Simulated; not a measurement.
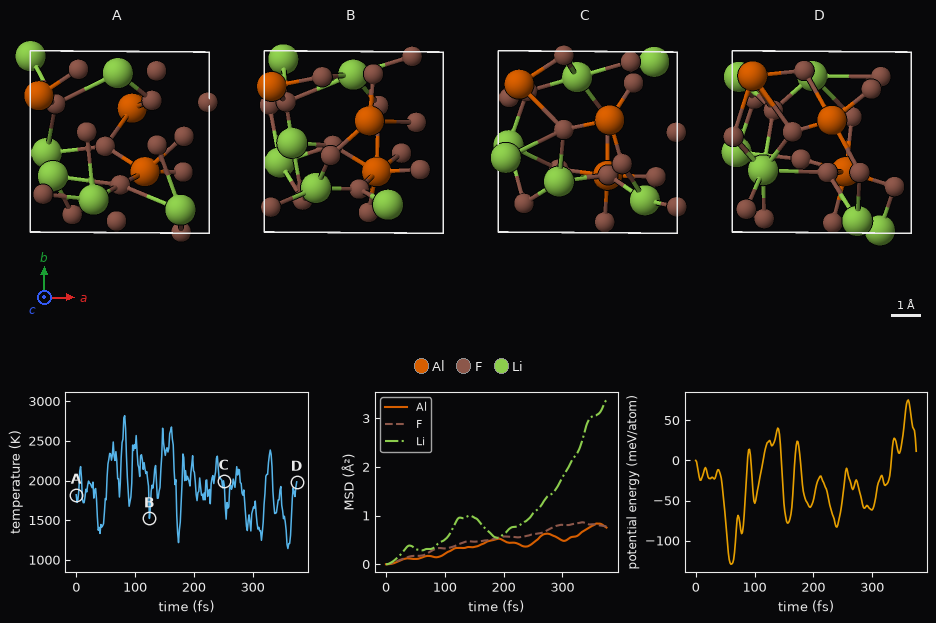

First-principles dynamics of an amorphous cell of composition Li$_{2}$AlF$_{5}$ (24 atoms in the cell), 375 fs long. Frames (A at 0 fs, B at 124 fs, C at 250 fs, D at 375 fs) and the history of the run. Style: ball-and-stick. Shown: the simulation cell, along the c axis. Atoms that leave the cell re-enter on the other side. Bonds to atoms that aren't drawn are left out.

The calculation used DFT PBE, scalar-relativistic, plane waves, PAW. Run with plane-wave cutoff 420 eV; k-point mesh 1 × 1 × 1; Fermi-Dirac smearing 0.164 eV; volume 0.96 times that of the reference cell; set temperature 1900 K; time step 1.5 fs.

Input file:
```yaml
crystal:
  lattice:
    - [6.191131, -0.022929, -0.191304]
    - [-0.022929, 6.265862, -0.012838]
    - [-0.191304, -0.012838, 6.242239]
  atoms:
    - { symbol: Al, position: [0.6365976215, 0.333726345, 0.4016727667] }
    - { symbol: Al, position: [0.0430360043, 0.7483256127, 0.656211004] }
    - { symbol: Al, position: [0.565229969, 0.6832191207, 0.998592942] }
    - { symbol: F, position: [0.7012282881, 0.8903803678, 0.838568276] }
    - { symbol: F, position: [0.6753465423, 0.7271982666, 0.2283923581] }
    - { symbol: F, position: [0.8546954053, 0.5299878146, 0.5588260949] }
    - { symbol: F, position: [0.3107014968, 0.5499956745, 0.8938133238] }
    - { symbol: F, position: [0.8388723934, 0.0020487679, 0.5209750639] }
    - { symbol: F, position: [0.8496913174, 0.3333254783, 0.2806187375] }
    - { symbol: F, position: [0.4774073543, 0.0601343112, 0.1076442266] }
    - { symbol: F, position: [0.137001391, 0.7036551107, 0.4355147017] }
    - { symbol: F, position: [0.066745713, 0.2050975948, 0.9460757272] }
    - { symbol: F, position: [0.7043615474, 0.4807327005, 0.8893138502] }
    - { symbol: F, position: [0.2645606845, 0.8953907534, 0.758456946] }
    - { symbol: F, position: [0.4145240197, 0.4715562647, 0.2783483742] }
    - { symbol: F, position: [0.9875759772, 0.7192390791, 0.9437517351] }
    - { symbol: F, position: [0.4982615884, 0.2597065154, 0.6294459768] }
    - { symbol: F, position: [0.2297498404, 0.0942220632, 0.3712641852] }
    - { symbol: Li, position: [0.0872834128, 0.4321379968, 0.1446824853] }
    - { symbol: Li, position: [0.4849916599, 0.8763338414, 0.3980467067] }
    - { symbol: Li, position: [0.122003134, 0.305855015, 0.5486195329] }
    - { symbol: Li, position: [0.8349463142, 0.1249168722, 0.8435661157] }
    - { symbol: Li, position: [0.9969139906, 0.9662855123, 0.1886120142] }
    - { symbol: Li, position: [0.3492342054, 0.1771204169, 0.8553448276] }
  symmetry: { detect: false }
basis:
  ecutwfc: 420
  xc_grid: 1
kpoints:
  mp_grid: { grid: [1, 1, 1], shift: [0.0, 0.0, 0.0] }
hamiltonian:
  xc: pbe
scf:
  occupations: { method: fermi_dirac, width: 0.1637 }
  lower_state_search: "off"
  convergence: { dr2_threshold: 1.0e-05 }
output:
  forces: true
  stress: true
md:
  timestep: 1.5
  n_steps: 250
  ensemble: nvt_langevin
  friction: 0.03
  temperature: 1900.0
  initial_velocities: maxwell_boltzmann
  seed: 6072
```

Run as
```bash
dft run input.yaml --threads 2 --pin off --max-ram 5120MiB --backend cpu --events-out ev --progress --plain --runs-dir out
```

Q: Describe the run.

A: Over the second half the temperature averages 1814 K (spread ±276 K). The potential energy in the second half lies on average 24.3 meV per atom below the first frame. The mean pressure there is 10.9 GPa. Root-mean-square distances from the starting positions over the second half, with the common drift of all atoms taken out: Li 1.29 Å, F 0.84 Å, Al 0.75 Å. That is a large part of the typical shortest distance between atoms in the first frame, about 1.8 Å and still growing: the atoms leave their places as in a liquid.

Limits of the set-up: the periodic images lie only 6.2 Å apart, so the values are limited by the cell's size.

Cost: 3.2 min on 2 threads of Arm Neoverse V1, with other jobs on the host, peak memory 0.36 GiB.
